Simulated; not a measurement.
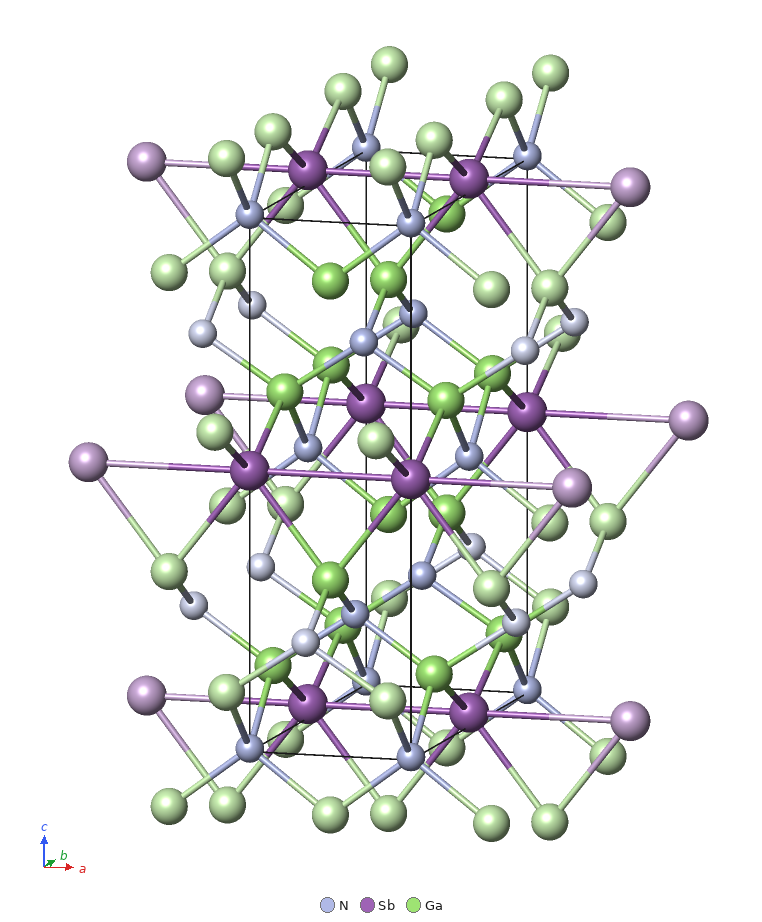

An orthographic ball-and-stick view of the structure, slightly off an axis. The conventional unit cell is drawn as a box. Atoms just outside the outline that bond to atoms inside are added, in fainter colours.

Ga$_{4}$SbN$_{3}$, space group Amm2 (No. 38), a = 3.224 Å, b = 7.696 Å, c = 10.379 Å, α = 90.00°, β = 90.00°, γ = 90.00°. Provenance: a structure type filled with these elements by a generator (whether the compound takes this form wasn't checked). Earlier steps of the study, as a rule a relaxation of our own, may have changed the cell and positions, so they can lie some per cent off the listed ones. The program was used for an electronic-structure calculation on it.

This one geometry was computed with an electronic-structure code (DFT, plane waves, PAW) at three levels of theory: r2SCAN, PBE and PBE with spin-orbit coupling. It was relaxed beforehand with r2SCAN.

Which level gives the highest pressure at this volume, and what does that say about its equilibrium volume?

Highest: PBE (3.8 GPa) and PBE with spin-orbit coupling (3.8 GPa), which points to the largest equilibrium volume. Lowest, with the smallest volume: r2SCAN (0.0 GPa). Levels within 0.5 GPa of each other can't be told apart.

How does the band gap change with the level of theory?

All levels give a metal, though semilocal functionals underestimate gaps and can close a small one.

Collect the results in a table.

| level | cutoff (eV) | k-mesh of the run's cell | gap (eV) | pressure (GPa) |
| --- | --- | --- | --- | --- |
| r2SCAN | 500 | 8×4×4 | metal | 0.0 |
| PBE | 420 | 8×4×4 | metal | 3.8 |
| PBE with spin-orbit coupling | 420 | 8×4×4 | metal | 3.8 |

Gaps are taken on the k-mesh, the band path or extra points of each run.

Run times: 3 timed runs behind this (inputs of 8 atoms) took 19 to 78 s of wall time each, on 4 threads of Arm Neoverse V1. Of these: PBE band structure, 19 s; r2SCAN single point, 22 s. Launch command: `dft run input.yaml --threads 4 --pin off --max-ram 6451MiB --backend cpu --events-out ev --progress --plain --runs-dir out`. Each time covers all that its run computed. The hosts were shared with other jobs. The program was a development build.
